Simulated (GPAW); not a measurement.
# NbAgO₃: crystal density minus free atoms

NbAgO₃, cubic, space group Pm3̄m (No. 221); a = 3.985 Å. Plotted is the PBE density from GPAW (a 550 eV cutoff and 5 × 5 × 5 k-points) minus the superposed densities of free spherical atoms, in a plane that holds the shortest Nb–O distance. The cell and the atoms were relaxed with PBE first. Orange marks more electrons than in the free atoms, purple fewer; grey discs hide the 0.65 Å about each nucleus in or near the plane.

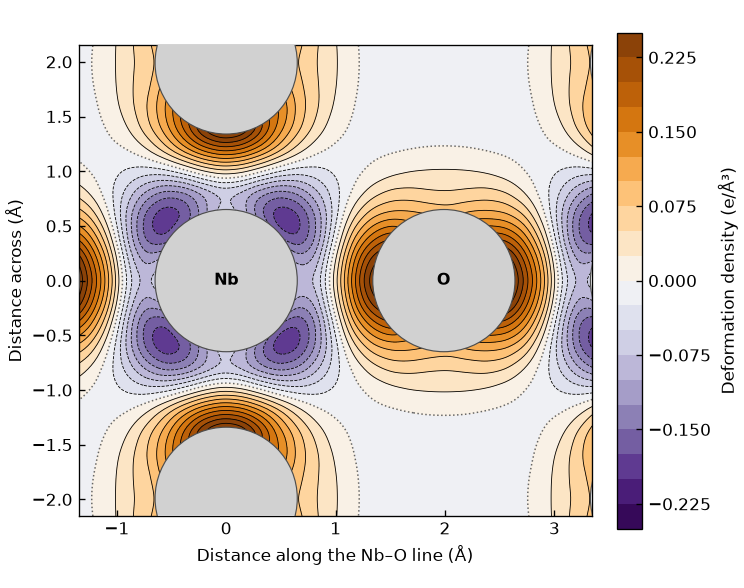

Nb and O are 1.99 Å apart. Halfway between them the deformation density is 0.039 e/Å³. Summed over the region nearest to each atom, the charges are O −0.41 e, Ag +0.39 e and Nb +0.84 e (positive: electrons lost). Whether NbAgO₃ takes this structure at room conditions isn't tested here.

Unless a measurement is named, the values are calculated.

Cost of the run (GPAW, SCF and density, PBE, NbAgO3, 5 atoms, k-mesh 5×5×5, cutoff 550 eV): 8.2 s of wall time on 4 MPI ranks of Arm Neoverse V2, shared host.
